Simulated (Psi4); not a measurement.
# doublet [C4H4N2]+ at 4 levels

Aim: a comparison of 4 runs (UHF/STO-3G, UHF/3-21G, UB3LYP/6-31G*, UHSE06/cc-pVDZ) of doublet [C4H4N2]+. 

The calculation is run with Psi4 1.11.

## Step 1: The system as given

The species is [C4H4N2]+ (10 atoms), meant as a doublet with charge +1. As SMILES of the parent species, `c1cnccn1`. Geometry: relaxed at PBE0-D4/def2-TZVP. That shape belongs to the parent species and isn't relaxed for this state.

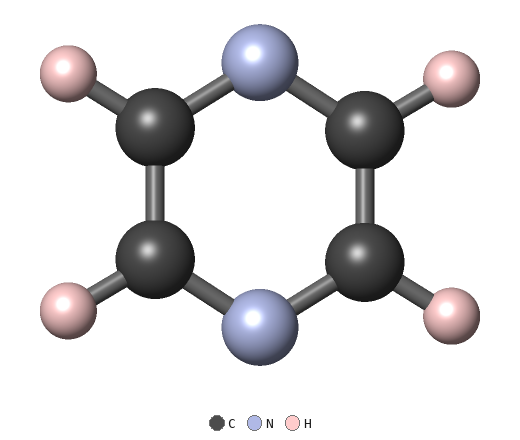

Viewed from a chosen angle; carbon dark grey, nitrogen light blue, hydrogen pink.

## Step 2: The energy at UHF/STO-3G (run 1)

Contents of job.py:

```python
import psi4

psi4.set_memory(1600000000)
psi4.set_num_threads(1)
psi4.core.set_output_file('output.dat', False)

geom = psi4.geometry("""
1 2
C      0.90064347    -1.79089345    -1.51215884
C     -0.94221745    -2.29998567     0.28459275
N     -1.83794763    -0.52175338     1.80790098
C     -0.86927402     1.77161824     1.51310371
C      0.97358690     2.28071046    -0.28345892
N      1.86950606     0.50247818    -1.80676715
H      1.60891282    -3.27413948    -2.74142569
H     -1.71095803    -4.19141254     0.49548619
H     -1.57754337     3.25486428     2.74237055
H      1.74232749     4.17213734    -0.49454133
units au
symmetry c1
no_reorient
no_com
""")

options = {'basis': 'STO-3G', 'reference': 'uhf', 'puream': True, 'e_convergence': 1e-09, 'd_convergence': 1e-08, 'scf_type': 'pk', 'maxiter': 200}
psi4.set_options(options)

e_tot = psi4.energy('scf')
print('E =', round(e_tot, 9))
```

The run is started by

```bash
$ python job.py
```

output.dat:

```text
[...]
  Running in c1 symmetry.
[...]
  Nuclear repulsion =  209.929167630657332
[...]
  Multiplicity = 2
[...]
  Nalpha       = 21
  Nbeta        = 20
[...]
    Number of basis functions: 34
[...]
   @UHF iter   1:  -259.00953693501219   -3.16205e+00   9.41349e-03 DIIS/ADIIS
[...]
   @UHF iter  31:  -259.08392361079206    7.38964e-13   9.49490e-09 DIIS
[...]
   @S^2 Observed:                7.645502926E-01
[...]
  @UHF Final Energy:  -259.08392361079206
   => Energetics <=
    Nuclear Repulsion Energy =            209.9291676306573322
    One-Electron Energy =                -756.0947010575616787
    Two-Electron Energy =                 287.0816098161123477
    Total Energy =                       -259.0839236107920556
  UHF NO Occupations:
  HONO-2 :   19  A 1.9982182
  HONO-1 :   20  A 1.9967949
[...]
 Multipole Moments:
 ------------------------------------------------------------------------------------
     Multipole            Electronic (a.u.)      Nuclear  (a.u.)        Total (a.u.)
 ------------------------------------------------------------------------------------
 L = 1.  Multiply by 2.5417464519 to convert [e a0] to [Debye]
 Dipole X            :         -0.6443763            0.6600813            0.0157050
 Dipole Y            :          0.3950464           -0.4047793           -0.0097329
 Dipole Z            :         -0.0218540            0.0222987            0.0004447
 Magnitude           :                                                    0.0184817
[...]
```

The script printed:

```text
E = -259.083923611
```

It took 1.7 s on 1 thread of Intel Xeon Platinum 8488C (Sapphire Rapids), shared host; peak memory 0.18 GiB.

## Step 3: Energy and gradient at UHF/3-21G (run 2)

Contents of job.json:

```json
{
 "schema_name": "qcschema_input",
 "schema_version": 1,
 "molecule": {
  "schema_name": "qcschema_molecule",
  "schema_version": 2,
  "symbols": ["C", "C", "N", "C", "C", "N", "H", "H", "H", "H"],
  "geometry": [0.90064347, -1.79089345, -1.51215884, -0.94221745, -2.29998567, 0.28459275, -1.83794763, -0.52175338, 1.80790098, -0.86927402, 1.77161824, 1.51310371, 0.9735869, 2.28071046, -0.28345892, 1.86950606, 0.50247818, -1.80676715, 1.60891282, -3.27413948, -2.74142569, -1.71095803, -4.19141254, 0.49548619, -1.57754337, 3.25486428, 2.74237055, 1.74232749, 4.17213734, -0.49454133],
  "molecular_charge": 1,
  "molecular_multiplicity": 2,
  "fix_symmetry": "c1",
  "fix_com": true,
  "fix_orientation": true
 },
 "driver": "gradient",
 "model": {
  "method": "scf",
  "basis": "3-21G"
 },
 "keywords": {
  "reference": "uhf",
  "puream": true,
  "e_convergence": 1e-09,
  "d_convergence": 1e-08,
  "scf_type": "pk",
  "maxiter": 200,
  "scf_properties": ["LOWDIN_CHARGES", "WIBERG_LOWDIN_INDICES", "MULLIKEN_CHARGES"]
 }
}
```

The run is started by

```bash
$ psi4 --qcschema job.json -n 1 --memory 1600MB
```

stdout:

```text
[...]
  Running in c1 symmetry.
[...]
  Nuclear repulsion =  209.929167630657332
[...]
  Multiplicity = 2
[...]
  Nalpha       = 21
  Nbeta        = 20
[...]
    Number of basis functions: 62
[...]
   @UHF iter   1:  -260.78261427739227   -1.72455e-01   4.18668e-03 DIIS/ADIIS
[...]
   @UHF iter  25:  -260.83951822403048   -2.27374e-13   9.75668e-09 DIIS
[...]
   @S^2 Observed:                7.735706374E-01
[...]
  @UHF Final Energy:  -260.83951822403048
   => Energetics <=
    Nuclear Repulsion Energy =            209.9291676306573322
    One-Electron Energy =                -757.3271293634516041
    Two-Electron Energy =                 286.5584435087638440
    Total Energy =                       -260.8395182240304848
  UHF NO Occupations:
  HONO-2 :   19  A 1.9980235
  HONO-1 :   20  A 1.9932607
[...]
  -Total Gradient:
     Atom            X                  Y                   Z
    ------   -----------------  -----------------  -----------------
       1       -0.045681474670     0.000753301455     0.048826868003
       2        0.046151614182     0.026159595940    -0.040710840108
       3       -0.055570791995    -0.015327544805     0.054218254162
       4        0.045671871406    -0.000783006576    -0.048869400432
       5       -0.046194817451    -0.026169031706     0.040760519317
       6        0.055613693460     0.015363301513    -0.054215431026
       7        0.008199581698    -0.002602941735    -0.009558838572
       8       -0.008375199094    -0.007200676315     0.006600055986
       9       -0.008195014783     0.002602305824     0.009560616268
      10        0.008380537246     0.007204696405    -0.006611803597
[...]
```

It took 2.5 s on 1 thread of Intel Xeon Platinum 8488C (Sapphire Rapids), shared host; peak memory 0.21 GiB.

Run 3 isn't shown in full; the table further down has it.

## Step 4: Energy and gradient at UHSE06/cc-pVDZ (run 4)

Contents of calc.py:

```python
import psi4

psi4.set_memory(1600000000)
psi4.set_num_threads(1)
psi4.core.set_output_file('psi4.out', False)

mol = psi4.geometry("""
1 2
C
C 1 1.388385
N 2 1.326633 1 121.96822
C 3 1.32662 2 116.06406 1 0.00648
C 4 1.388316 3 121.96891 2 -0.00974
N 1 1.326647 2 121.96709 3 0.00017
H 1 1.086137 6 117.21522 5 179.99659
H 2 1.086159 3 117.21855 4 -179.99679
H 4 1.086137 3 117.21458 2 -179.99986
H 5 1.086169 6 117.21206 1 -179.99268
symmetry c1
""")

options = {'reference': 'uks', 'puream': True, 'e_convergence': 1e-09, 'd_convergence': 1e-08, 'scf_type': 'pk', 'dft_radial_points': 99, 'dft_spherical_points': 590, 'maxiter': 200}
psi4.set_options(options)

energy_value, wavefunction = psi4.gradient('hse06/cc-pVDZ', return_wfn=True)
psi4.oeprop(wavefunction, 'WIBERG_LOWDIN_INDICES', 'MAYER_INDICES', 'DIPOLE', title='HSE06')
print('gradient / Eh bohr^-1')
print(energy_value.np.round(6))
print(f'energy = {wavefunction.energy():.10f} Eh')
```

The run is started by

```bash
$ python calc.py
```

psi4.out:

```text
[...]
  Running in c1 symmetry.
[...]
  Nuclear repulsion =  209.929123798568753
[...]
  Multiplicity = 2
[...]
  Nalpha       = 21
  Nbeta        = 20
[...]
    Number of basis functions: 104
[...]
   @UKS iter   1:  -263.61188721524547    1.71562e-01   3.92649e-03 DIIS/ADIIS
[...]
   @UKS iter  14:  -263.70726547196040   -2.10321e-12   2.02104e-09 DIIS
[...]
   @S^2 Observed:                7.545401826E-01
[...]
  @UKS Final Energy:  -263.70726547196040
   => Energetics <=
    Nuclear Repulsion Energy =            209.9291237985687530
    One-Electron Energy =                -761.0251875215658401
    Two-Electron Energy =                 315.6236235855842551
    DFT Exchange-Correlation Energy =     -28.2348253345475406
    Empirical Dispersion Energy =           0.0000000000000000
    VV10 Nonlocal Energy =                  0.0000000000000000
    Total Energy =                       -263.7072654719603975
[...]
  -Total Gradient:
     Atom            X                  Y                   Z
    ------   -----------------  -----------------  -----------------
       1        0.000002772294     0.005052518825     0.048263927580
       2        0.000005942045     0.005017619573    -0.048262064220
       3       -0.000012606978    -0.000028543320     0.056731368768
       4        0.000017493872    -0.005014133015    -0.048293399514
       5       -0.000007769502    -0.005029662566     0.048335456355
       6       -0.000005448674     0.000003944983    -0.056762951752
       7        0.000001424094    -0.008880110035    -0.001041315411
       8       -0.000000761787    -0.008862965891     0.001043103694
       9       -0.000004584887     0.008880353877     0.001039674963
      10        0.000003549034     0.008860982907    -0.001053802668
[...]
```

On the terminal:

```text
gradient / Eh bohr^-1
[[ 3.0000e-06  5.0530e-03  4.8264e-02]
 [ 6.0000e-06  5.0180e-03 -4.8262e-02]
 [-1.3000e-05 -2.9000e-05  5.6731e-02]
 [ 1.7000e-05 -5.0140e-03 -4.8293e-02]
 [-8.0000e-06 -5.0300e-03  4.8335e-02]
 [-5.0000e-06  4.0000e-06 -5.6763e-02]
 [ 1.0000e-06 -8.8800e-03 -1.0410e-03]
 [-1.0000e-06 -8.8630e-03  1.0430e-03]
 [-5.0000e-06  8.8800e-03  1.0400e-03]
 [ 4.0000e-06  8.8610e-03 -1.0540e-03]]
energy = -263.7072654720 Eh
```

Wall time 1.9 min (1 thread of Intel Xeon Platinum 8488C (Sapphire Rapids), shared host); peak memory 0.84 GiB.

## Step 5: Overview of the runs

```
run                                level      task  Cartesian functions  energy (Eh)  HOMO energy (eV)  LUMO energy (eV)   ⟨S²⟩  wall time
  1                           UHF/STO-3G    energy                   no  -259.083924            -14.75             -7.19  0.765      1.7 s
  2                            UHF/3-21G  gradient                   no  -260.839518            -16.05             -8.61  0.774      2.5 s
  3  UB3LYP/6-31G* (Cartesian functions)  gradient                  yes  -263.975650            -14.03            -11.78  0.754       51 s
  4                       UHSE06/cc-pVDZ  gradient                   no  -263.707265            -13.91            -11.98  0.755    1.9 min
```

## Step 6: Outcome

| quantity | value |
| --- | --- |
| run 4: total energy | -263.70727 Eh |
| run 4: HOMO energy (highest over α and β) | -13.91 eV |
| run 4: LUMO energy (lowest over α and β) | -11.98 eV |
| run 4: ⟨S²⟩ | 0.755 |
| run 4: largest force on an atom | 2.919 eV/Å |

In words: Totals of different functionals can't be ranked against each other. In run 1 the basis is minimal, so the values are rough. All runs together took 2.8 min, the longest 1.9 min.
